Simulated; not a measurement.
# Neighbours in SnPbSe₂, shell by shell

SnPbSe₂, tetragonal, space group P4̄m2 (No. 115), a = 5.385 Å and c = 3.917 Å. The picture shows the structure after relaxing cell and atoms with PBEsol.

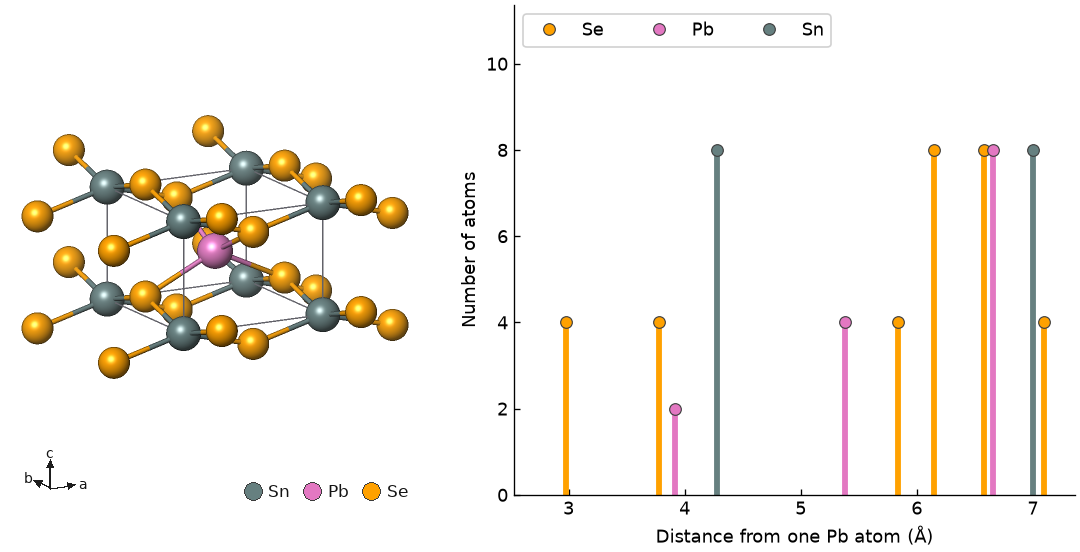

Counting outward from one Pb, the atoms come in shells: 4 Se at 2.98 Å, 4 Se at 3.78 Å, 2 Pb at 3.92 Å and 8 Sn at 4.28 Å. These are the distances at which a pair distribution function of the crystal peaks. The nearest other Pb atoms lie 3.92 Å away, 1.32 times as far as the first shell.

| distance (Å) | element | atoms |
| --- | --- | --- |
| 2.976 | Se | 4 |
| 3.779 | Se | 4 |
| 3.917 | Pb | 2 |
| 4.282 | Sn | 8 |
| 5.385 | Pb | 4 |
| 5.841 | Se | 4 |
| 6.153 | Se | 8 |
| 6.579 | Se | 8 |
| 6.659 | Pb | 8 |
| 7.002 | Sn | 8 |
| 7.099 | Se | 4 |

This arrangement was built for the calculation; it isn't taken from a measured crystal.

Run time: 63 s on 2 threads of Arm Neoverse V2, shared host (cell relaxation, PBEsol, SnPbSe2, 4 atoms, k-mesh 8×8×12, cutoff 420 eV).
